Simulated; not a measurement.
# CeZnS3 (model cell, started as cubic perovskite with Ce in the octahedra): phonon inputs changed

Aim: a phonon run on CeZnS3 (model cell, started as cubic perovskite with Ce in the octahedra) at the usual settings, then tests of other inputs against it.

Program: an electronic-structure code. Level of theory: DFT PBEsol, scalar-relativistic, plane waves, PAW; PAW set soft_1. Results are calculated unless marked as measured.

The structure was built from a prototype and need not be the compound's stable phase.

## Step 1: Set-up

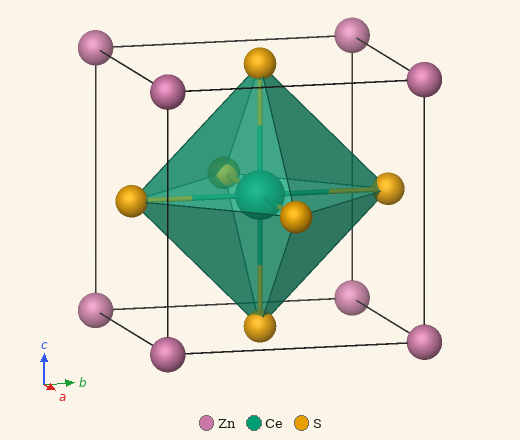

The cell as given, slightly off an axis (zinc pink, cerium teal, sulfur orange). Some periodic images of atoms are drawn too.

Coordinates:

```cif
data_structure
_symmetry_space_group_name_H-M 'Pm-3m'
_symmetry_Int_Tables_number 221
_cell_length_a 5.2202
_cell_length_b 5.2202
_cell_length_c 5.2202
_cell_angle_alpha 90.000
_cell_angle_beta 90.000
_cell_angle_gamma 90.000
_cell_volume 142.25
loop_
_atom_site_label
_atom_site_type_symbol
_atom_site_symmetry_multiplicity
_atom_site_Wyckoff_symbol
_atom_site_fract_x
_atom_site_fract_y
_atom_site_fract_z
_atom_site_occupancy
Zn1 Zn 1 a 0.00000 0.00000 0.00000 1
Ce1 Ce 1 b 0.50000 0.50000 0.50000 1
S1 S 3 c 0.50000 0.50000 0.00000 1
```

## Step 2: Zone-centre response

The cell comes from relaxations at this level that are not shown. The zone centre comes first: it holds the modes that light can see, as far as symmetry allows. No field response is asked, since the mesh shows no gap.

File input.yaml:

```yaml
crystal:
  lattice:
    - [5.2201691733, 0.0, 0.0]
    - [0.0, 5.2201691733, 0.0]
    - [0.0, 0.0, 5.2201691733]
  atoms:
    - { symbol: Zn, position: [0.0, 0.0, 0.0] }
    - { symbol: Ce, position: [0.5, 0.5, 0.5] }
    - { symbol: S, position: [0.5, 0.5, 0.0] }
    - { symbol: S, position: [0.5, 0.0, 0.5] }
    - { symbol: S, position: [0.0, 0.5, 0.5] }
kpoints:
  mp_grid: { grid: [8, 8, 8] }
hamiltonian:
  xc: pbesol
  pseudopotentials: { kind: paw, paw: { folder: soft_1 }, xc_functional: pbe }
scf:
  occupations: { method: methfessel_paxton, width: 0.2 }
output:
  eigenvalues: true
phonons:
  method: dfpt
```

Launch:

```console
$ dft run input.yaml --threads 4 --pin off --max-ram 16384MiB --backend cpu --events-out ev --progress --plain --runs-dir out
```

Numbers of over 12 decimals in the logs are rounded to 6 here.

The program printed:

```text
band count auto-derived: 31 (N_el = 42.0; filled up to band 21; 26 by the electrons, moments and atoms)
zone centre: on kpoints.mp_grid the ground state, and the responses unless they are solved on pairs of k-points, stand on 125 of the mesh's 512 k-points, reduced under 8 symmetry operations, with k and −k counted as one. Each operation leaves every solved displacement unchanged or reverses it
Engine: dft, aarch64-unknown-linux-gnu
Pseudopotentials: kind: paw
Pseudopotential: Zn, paw, valence charge 12, recommended cutoff 420 eV (normal), soft_1/Zn.paw
Pseudopotential: Ce, paw, valence charge 12, recommended cutoff 420 eV (normal), soft_1/Ce.paw
Pseudopotential: S, paw, valence charge 6, recommended cutoff 420 eV (normal), soft_1/S.paw
Functional definition: PBEsol
  exchange = pbesol_x
  correlation = pbesol_c
Crystal: 5 atoms, lattice volume = 142.250 Å³
Basis set: ecut = 420 eV, 2801 PW (Γ), exchange–correlation on 72×72×72 points (8 copies of the dense FFT grid, shifted against one another)
Bands: 31, of which v1, the nominal top of the filled ones, is band 21 counted from 1 (20 counted from 0)
Symmetry: 48 space group operations
k-points: 125 of 512 (irreducible under 8 space group operations)
Non-local potential: Zn, projectors of the file, l = 0: 2, l = 1: 2, l = 2: 3, l = 3: 1
Non-local potential: Ce, projectors of the file, l = 0: 3, l = 1: 2, l = 2: 2, l = 3: 3
Non-local potential: S, projectors of the file, l = 0: 2, l = 1: 2, l = 2: 1
PAW form: soft (Blöchl's): semilocal exchange-correlation on the pseudo side does not see the compensation charge
PAW frozen core: Zn, regenerated for the run's functional, and the local potential with it (the file was generated under x = pbe(κ = 0.804, μ = 0.219515), c = pbe(β = 0.066725))
PAW frozen core: Ce, regenerated for the run's functional, and the local potential with it (the file was generated under x = pbe(κ = 0.804, μ = 0.219515), c = pbe(β = 0.066725))
PAW frozen core: S, regenerated for the run's functional, and the local potential with it (the file was generated under x = pbe(κ = 0.804, μ = 0.219515), c = pbe(β = 0.066725))
PAW one-centre angular grid: Zn, 590 points (default); XC on 64 Gauss nodes
PAW one-centre angular grid: Ce, 590 points (default); XC on 64 Gauss nodes
PAW one-centre angular grid: S, 110 points (default); XC on 64 Gauss nodes
Initial density: superposition of atomic densities (chi_scale 0.1, normalization cell, long waves kept (reshape's long-wave potential 0.00 eV rms))
Initial wavefunctions: pseudopotential atomic-orbital guess
Functional: x = pbesol(κ = 0.804, μ = 0.123457), c = pbesol(β = 0.046)
SCF iter   1: F=—  HF=-12428.938911 eV  |F-HF|=—  |Δ(HF+E_count)|=         —  Δρ=2.75e-1  dr2=1.91e2  ethr=3.10e-3  ⟨swp⟩=6.0  Hψ=18646  notcnv=0
preconditioner: auto → Kerker (q_TF=auto, 2.226 Å⁻¹)  [metal: Δε(μ)=0.022 eV  Ē_g=7.211 eV  σ=0.200 eV  W_gap=0.09  n_scr=26 (ndim 8)  ℏωp=19.7 eV  f_vac=0.000  D(μ)=15.78/eV (n_scr^D=202)]
SCF iter   2: F=—  HF=-12424.553056 eV  |F-HF|=—  |Δ(HF+E_count)|=    4.39e0  S|Δr|=    0.00e0  Δρ=1.47e-1  dr2=5.77e1  ethr=3.10e-3  ⟨swp⟩=3.1  Hψ=7422  notcnv=0  defer=154
SCF iter   3: F=—  HF=-12422.491523 eV  |F-HF|=—  |Δ(HF+E_count)|=    2.06e0  S|Δr|=    0.00e0  Δρ=3.28e-2  dr2=2.44e0  ethr=3.10e-3  ⟨swp⟩=3.1  Hψ=8023  notcnv=0  defer=127
SCF iter   4: F=—  HF=-12422.384550 eV  |F-HF|=—  |Δ(HF+E_count)|=   1.07e-1  S|Δr|=    0.00e0  Δρ=2.09e-2  dr2=8.98e-1  ethr=3.10e-3  ⟨swp⟩=2.3  Hψ=7454  notcnv=0  defer=103
SCF iter   5: F=—  HF=-12422.353050 eV  |F-HF|=—  |Δ(HF+E_count)|=   3.15e-2  S|Δr|=    0.00e0  Δρ=1.47e-2  dr2=4.41e-1  ethr=2.14e-3  ⟨swp⟩=1.0  Hψ=3676  notcnv=0  defer=109
SCF iter   6: F=—  HF=-12422.319737 eV  |F-HF|=—  |Δ(HF+E_count)|=   3.33e-2  S|Δr|=    0.00e0  Δρ=2.72e-3  dr2=8.31e-3  ethr=1.05e-3  ⟨swp⟩=2.0  Hψ=5738  notcnv=0  defer=168
SCF iter   7: F=—  HF=-12422.318631 eV  |F-HF|=—  |Δ(HF+E_count)|=   1.11e-3  S|Δr|=    0.00e0  Δρ=3.87e-4  dr2=4.92e-4  ethr=1.98e-5  ⟨swp⟩=2.2  Hψ=5204  notcnv=0  defer=168
SCF iter   8: F=—  HF=-12422.318658 eV  |F-HF|=—  |Δ(HF+E_count)|=   2.65e-5  S|Δr|=    0.00e0  Δρ=3.95e-4  dr2=2.83e-4  ethr=1.17e-6  ⟨swp⟩=2.0  Hψ=5216  notcnv=0  defer=168
SCF iter   9: F=—  HF=-12422.318636 eV  |F-HF|=—  |Δ(HF+E_count)|=   2.12e-5  S|Δr|=    0.00e0  Δρ=2.33e-4  dr2=1.12e-4  ethr=6.74e-7  ⟨swp⟩=1.7  Hψ=3966  notcnv=0  defer=168
SCF iter  10: F=—  HF=-12422.318630 eV  |F-HF|=—  |Δ(HF+E_count)|=   6.63e-6  S|Δr|=    0.00e0  Δρ=7.68e-5  dr2=1.14e-5  ethr=2.66e-7  ⟨swp⟩=1.0  Hψ=3634  notcnv=0  defer=168
SCF iter  11: F=—  HF=-12422.318629 eV  |F-HF|=—  |Δ(HF+E_count)|=   1.14e-6  S|Δr|=    0.00e0  Δρ=1.13e-5  dr2=4.33e-7  ethr=2.72e-8  ⟨swp⟩=1.3  Hψ=3827  notcnv=0  defer=168
SCF iter  12: F=—  HF=-12422.318629 eV  |F-HF|=—  |Δ(HF+E_count)|=   2.26e-7  S|Δr|=    0.00e0  Δρ=5.69e-6  dr2=8.57e-8  ethr=1.03e-9  ⟨swp⟩=2.5  Hψ=5556  notcnv=0  defer=168
SCF iter  13: F=—  HF=-12422.318629 eV  |F-HF|=—  |Δ(HF+E_count)|=   5.47e-9  S|Δr|=    0.00e0  Δρ=1.11e-6  dr2=2.45e-9  ethr=2.04e-10  ⟨swp⟩=1.1  Hψ=3665  notcnv=0  defer=168
SCF iter  14: F=—  HF=-12422.318629 eV  |F-HF|=—  |Δ(HF+E_count)|=  2.53e-10  S|Δr|=    0.00e0  Δρ=2.35e-7  dr2=6.87e-11  ethr=5.83e-12  ⟨swp⟩=2.6  Hψ=5497  notcnv=0  defer=168
SCF iter  15: F=-12422.318629 eV  HF=-12422.318629 eV  |F-HF|=3.64e-12  |Δ(HF+E_count)|=  4.37e-11  S|Δr|=    0.00e0  Δρ=7.17e-8  dr2=7.29e-12  ethr=1.00e-12  ⟨swp⟩=13.2  Hψ=22705  notcnv=0
SCF 1 converged in 15 iterations: F = -12422.318629 eV  dr2 = 7.29e-12
  greatest PAW one-centre occupation: 0.988 electrons in one spin orbital (limit 2), on the Zn atom at site 0 (counted from 0), in its partial waves of l = 2
DFPT response loops at Γ: preconditioner auto → Kerker (q_TF=auto, 2.226 Å⁻¹) (partly filled bands, converged f_vac=0.008); β = 1.00, the filter's whole step (`scf.mixing.beta` (0.50) is not read by the response loops under this deck's `scf.mixing.preconditioner`; to damp them name `kerker` or `kerker_dos`, under which they read `scf.mixing.beta`, and type it under 1.00, their step now; both keys bind the ground state too); Broyden in place of MSR1
SCF converged after 15 iterations
Stability not checked: this state was not tested for a lower state beside it, because cold or Methfessel-Paxton smearing, or corrected tetrahedra, fill the levels in a way that the test cannot read (fill_not_monotonic; see scf.lower_state_search)
Free energy (F): -12422.318629 eV
Harris-Foulkes:  -12422.318629 eV  (|F-HF|=3.64e-12)
Internal energy: -12422.327348 eV  (E = F + TS)
E sigma→0 (E₀):  -12422.320809 eV
Entropy (-TS):   0.008719 eV (1.744 meV/atom)
Fermi energy:    4.082760 eV
--- Per-component energies (eV) ---
  E_band       = -143.274359
  E_kinetic    = 693.571859
  E_local      = -3327.183992  (includes V_loc(G=0)·N_el)
  E_nonlocal   = 1035.191111
  E_hartree    = 1227.363894
  E_xc         = -480.808484
  E_vxc        = -461.716334  (∫ρ·V_xc dr)
  E_paw        = -9125.680272  (= ΣΔE_a)
  E_vpaw       = -537.864452  (= ΣTr[D̂ρ^β])
  E_aug_tail   = -0.000261  (compensation charges beyond the density's cutoff)
  E_ewald      = -2445.990257
  E_core_change = 1.209054  (= ΣΔE_core)
  E_smearing   = 0.008719  (= −TS)
  E_closure    = 0.000000  (closes the sum)
  Σ components = -12422.318629   (vs F -12422.318629, Δ=0.00e0)
--- Band table (eV; the first three rows and the last of 125) ---
  k-point 0: bands = [... 17 lower, 3.3281, 3.3281, 3.7557, 3.7557, 3.7557, 5.5920, 5.9680, 5.9680, ... 6 higher]
  k-point 1: bands = [... 17 lower, 3.2661, 3.2922, 3.5849, 3.7514, 3.7514, 5.5902, 5.8694, 5.8694, ... 6 higher]
  k-point 2: bands = [... 17 lower, 3.1501, 3.2083, 3.7462, 3.7462, 4.0277, 5.5862, 5.7480, 5.7480, ... 6 higher]
  k-point 124: bands = [... 17 lower, 1.3745, 2.8555, 4.4869, 4.4869, 4.4869, 5.5457, 5.5457, 5.5457, ... 6 higher]
--- Phonons (Γ-DFPT): 4 representative perturbations + reference, on 125 of 512 k-points (Σ response iterations 13) ---
  k mesh reduced under 8 symmetry operations, with k and −k counted as one. Each operation leaves every solved displacement unchanged or reverses it
  ASR residual: 7.884e-5 → 0.000e0 eV/Å²; symmetrization residual: 3.920e-6 eV/Å²
  ASR residual per site (eV/Å²): 7.88e-5 6.04e-6 3.67e-5 3.67e-5 3.67e-5
  Γ frequencies (cm⁻¹): -102.57 -102.57 -102.57 -99.81 -99.81 -99.81 -37.30 -37.30 -37.30 0.00 0.00 0.00 325.80 325.80 325.80
  non-analytic LO–TO correction: not included (Born effective charges unavailable; polar crystals: no LO–TO splitting at Γ)
```

It took 67 s on 4 threads of Arm Neoverse V1, shared host; peak memory 2 GiB.

The column dr2 measures how far the density is from self-consistency, as an energy; F and HF (Harris–Foulkes) agree once it is small.

This step gave:

```yaml
volume_per_atom: 28.45 Å³
gap_on_the_k_mesh: 0 eV
sum_rule_residual_before_enforcement: 7.88e-5 eV/Å²
point_group: m-3m
highest_optical_mode_at_the_zone_centre_no_lo_to_term: 325.8 cm⁻¹
lowest_optical_zone_centre_mode: -102.6 cm⁻¹
```

Patterns of degenerate modes are one choice out of their space. Modes at Γ, with each element's share of the kinetic energy (negative means imaginary):

```tsv
mode	frequency (cm⁻¹)	symmetry	Zn %	Ce %	S %
1	-102.6	T2u	0	0	100
2	-102.6	T2u	0	0	100
3	-102.6	T2u	0	0	100
4	-99.8	T1u	58	0	41
5	-99.8	T1u	58	0	41
6	-99.8	T1u	58	0	41
7	-37.3	T1u	20	35	45
8	-37.3	T1u	20	35	45
9	-37.3	T1u	20	35	45
10	0.0	acoustic	22	46	32
11	0.0	acoustic	22	46	32
12	0.0	acoustic	22	46	32
13	325.8	T1u	0	18	82
14	325.8	T1u	0	18	82
15	325.8	T1u	0	18	82
```

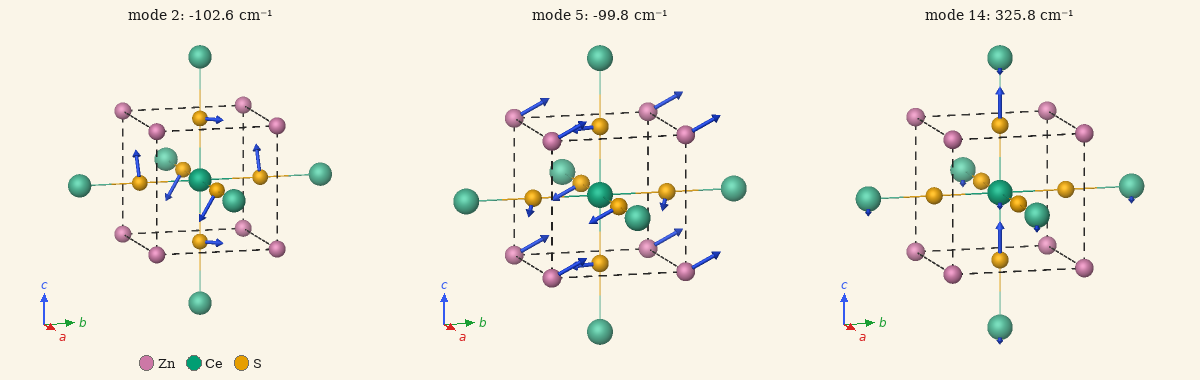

Displacement patterns of modes 2, 5 and 14 at Γ; arrows are exaggerated. Some periodic images of atoms are drawn too.

Before it was imposed, the acoustic sum rule was missed by 7.9e-5 eV/Å². Small misses are needed for a sound result but don't prove that mesh and cutoff are converged. The lowest optical mode is imaginary, 102.6i cm⁻¹, so the energy falls along it.

## Step 3: The dispersion

Stability and thermal properties need the whole zone. Linear response on a 2×2×2 q mesh gives force constants as far as a supercell of that size would.

Changes to input.yaml since step 2:

```diff
@@ -22 +22,8 @@
   method: dfpt
+  qmesh: [2, 2, 2]
+  temperatures: { t_max: 1000, t_step: 50 }
+  qpath:
+    path:
+      - [[0.0, 0.0, 0.0], [0.0, 0.5, 0.0], [0.5, 0.5, 0.0], [0.0, 0.0, 0.0], [0.5, 0.5, 0.5], [0.0, 0.5, 0.0]]
+      - [[0.5, 0.5, 0.5], [0.5, 0.5, 0.0]]
+    npoints: 10
```

The program printed:

```text
[...]
Crystal: 5 atoms, lattice volume = 142.250 Å³
Basis set: ecut = 420 eV, 2801 PW (Γ), exchange–correlation on 72×72×72 points (8 copies of the dense FFT grid, shifted against one another)
Bands: 31, of which v1, the nominal top of the filled ones, is band 21 counted from 1 (20 counted from 0)
Symmetry: 48 space group operations
k-points: 35 of 512
[...]
SCF iter   1: F=—  HF=-12428.938902 eV  |F-HF|=—  |Δ(HF+E_count)|=         —  Δρ=2.75e-1  dr2=1.91e2  ethr=3.10e-3  ⟨swp⟩=6.0  Hψ=5185  notcnv=0
[...]
SCF iter  15: F=-12422.318629 eV  HF=-12422.318629 eV  |F-HF|=0.00e0  |Δ(HF+E_count)|=  4.18e-11  S|Δr|=    0.00e0  Δρ=6.63e-8  dr2=6.44e-12  ethr=1.00e-12  ⟨swp⟩=13.2  Hψ=6335  notcnv=0
SCF 1 converged in 15 iterations: F = -12422.318629 eV  dr2 = 6.44e-12
[...]
iter 1 solved again at ethr=1.74e-8 eV; its pass at ethr=3.10e-3 eV (dr2=7.32e-6 eV) is discarded
SCF iter   1: F=—  HF=-12422.318630 eV  |F-HF|=—  |Δ(HF+E_count)|=         —  Δρ=3.53e-7  dr2=2.66e-10  ethr=1.74e-8  ⟨swp⟩=4.4  Hψ=8886  notcnv=0
eigensolver tolerance schedule: the retry pair's looser diagonalisation over-reported the residual by 27480.20 of it (diagonalisation noise at 0.18 of the residual, at the tolerance the schedule requests for it); recorded, not acted on — ethr = c·dr2/N_el stays at c = 1.0e-1
[...]
SCF iter   2: F=—  HF=-12422.318629 eV  |F-HF|=—  |Δ(HF+E_count)|=   1.37e-6  S|Δr|=    0.00e0  Δρ=1.93e-7  dr2=6.46e-11  ethr=1.00e-12  ⟨swp⟩=4.1  Hψ=2951  notcnv=0
[...]
SCF iter   5: F=-12422.318629 eV  HF=-12422.318629 eV  |F-HF|=1.09e-11  |Δ(HF+E_count)|=    0.00e0  S|Δr|=    0.00e0  Δρ=4.91e-8  dr2=6.62e-12  ethr=1.00e-12  ⟨swp⟩=3.2  Hψ=2246  notcnv=0
SCF 2 converged in 5 iterations: F = -12422.318629 eV  dr2 = 6.62e-12
phonons: the bands overlap, so this run is a metal and interpolates without the dipole-dipole term. If the crystal is really an insulator or semiconductor, its LO-TO splitting is missing
NSCF: frozen V_eff on 35 k-points
[...]
DFPT response loops at q = (0, 0, 0) (fractional): preconditioner auto → Kerker (q_TF=auto, 2.226 Å⁻¹) (partly filled bands, converged f_vac=0.008); β = 1.00, the filter's whole step (`scf.mixing.beta` (0.50) is not read by the response loops under this deck's `scf.mixing.preconditioner`; to damp them name `kerker` or `kerker_dos`, under which they read `scf.mixing.beta`, and type it under 1.00, their step now; both keys bind the ground state too); Broyden in place of MSR1
[...]
SCF converged after 15 iterations
[...]
Free energy (F): -12422.318629 eV
[...]
Internal energy: -12422.327348 eV  (E = F + TS)
E sigma→0 (E₀):  -12422.320809 eV
Entropy (-TS):   0.008719 eV (1.744 meV/atom)
Fermi energy:    4.082760 eV
[...]
--- Band table (eV; the first three rows and the last of 35) ---
  k-point 0: bands = [... 17 lower, 3.3281, 3.3281, 3.7557, 3.7557, 3.7557, 5.5920, 5.9680, 5.9680, ... 6 higher]
  k-point 1: bands = [... 17 lower, 3.2661, 3.2922, 3.5849, 3.7514, 3.7514, 5.5902, 5.8694, 5.8694, ... 6 higher]
  k-point 2: bands = [... 17 lower, 3.1501, 3.2083, 3.7462, 3.7462, 4.0277, 5.5862, 5.7480, 5.7480, ... 6 higher]
  k-point 34: bands = [... 17 lower, 1.3745, 2.8555, 4.4869, 4.4869, 4.4869, 5.5457, 5.5457, 5.5457, ... 6 higher]
--- Phonons (Γ-DFPT): 4 representative perturbations + reference (Σ response iterations 13) ---
  ASR residual: 7.368e-5 → 0.000e0 eV/Å²; symmetrization residual: 3.653e-6 eV/Å²
  ASR residual per site (eV/Å²): 7.37e-5 5.67e-6 2.59e-5 2.59e-5 2.59e-5
[...]
--- Phonons (arbitrary-q DFPT): 4 irreducible q on the 2×2×2 mesh ---
  q = [0.0000, 0.0000, 0.0000] (star 1, of the zone-centre solve; hermiticity 7.11e-7, symmetrization 1.60e-13): -102.57 -102.57 -102.57 -99.81 -99.81 -99.81 -37.30 -37.30 -37.30 -0.00 0.00 0.00 325.80 325.80 325.80
  q = [0.0000, 0.0000, -0.5000] (star 3, 9 solved perturbations in 975 linear systems a pass and spin channel, the states on 125 of 512 k-point pairs; hermiticity 1.03e-6, symmetrization 7.47e-8): -132.12 -104.61 -97.40 -97.40 -72.18 -72.18 -71.26 -60.68 -60.68 -35.22 -35.22 155.42 329.17 329.17 347.63
[...]
sum rule: each row above includes the acoustic sum rule's correction from the zone centre's row sums; it moved no ω² by more than (0.55 cm⁻¹)²
  mesh force constants: q→R imaginary residual 1.54e-18; ASR residual 7.368e-5 → 0.000e0 eV/Å²; symmetrization residual 7.105e-15 eV/Å²
  interpolated dispersion: 62 rows × 15 modes
  density of states and harmonic sums: on the 12×12×12 q-mesh, interpolated from the force constants of a 2×2×2 supercell (no non-analytic term)
  largest difference from the sums on the solved wave vectors: F 2.55e-1 eV, S 3.42e-4 and C_V 8.77e-5 eV/K
  zero-point energy: 0.080659 eV/cell   skipped modes (ω ≤ 0): 771, of them read as no rigid motion or as one in doubt: 768 (9.111e0 modes/cell left out, lowest -134.04 cm⁻¹)   left out of the sums: 6.08e-1 of the cell's modes: C_V's classical limit lies that fraction below 3 k_B per atom; for a crystal, a wire or a layer, F and S can be off by more, and a phonons.interpolated_qmesh denser along its periods is the remedy for the sampling
```

It took 4.9 min on 4 threads; peak memory 1.6 GiB; 19 min of CPU time.

This step gave:

```yaml
sum_rule_residual_before_enforcement: 7.37e-5 eV/Å²
lowest_frequency_on_the_path: -134.0 cm⁻¹
highest_frequency_on_the_path_or_at_a_solved_wavevector: 400.1 cm⁻¹
lowest_mode_on_the_q_mesh_acoustic_modes_at_gamma_apart: -134.0 cm⁻¹
```

Frequencies (cm⁻¹) solved at each irreducible wavevector; negative means imaginary. Frequencies by wavevector, by row:

```tsv
q in reciprocal lattice units	star	mode 1	mode 2	mode 3	mode 4	mode 13	mode 14	mode 15
0 0 0	1	-102.6	-102.6	-102.6	-99.8	325.8	325.8	325.8
0 0 -0.5	3	-132.1	-104.6	-97.4	-97.4	329.2	329.2	347.6
0 -0.5 -0.5	3	-134	-113.4	-113.4	-83.8	323.5	334.3	379.4
-0.5 -0.5 -0.5	1	-132.9	-132.9	-132.9	-92.5	336.3	336.3	400.1
```

Symmetry leaves 4 wavevectors to solve. The lowest mode among them, the acoustic zeros apart, lies at q = (0, -0.5, -0.5) and is imaginary, 134.0i cm⁻¹, so the energy falls along it.

[end of part 1 of 2]

[Logs are printed without paths, hosts, clocks, repeated set-up lines and the standing remarks that a program may print on its own settings, such as how far it seeks lower states.]

[Hosts, paths, dates, database ids (printed as entryN), source tags and the programs' standing remarks are cut or masked in the printed files.]
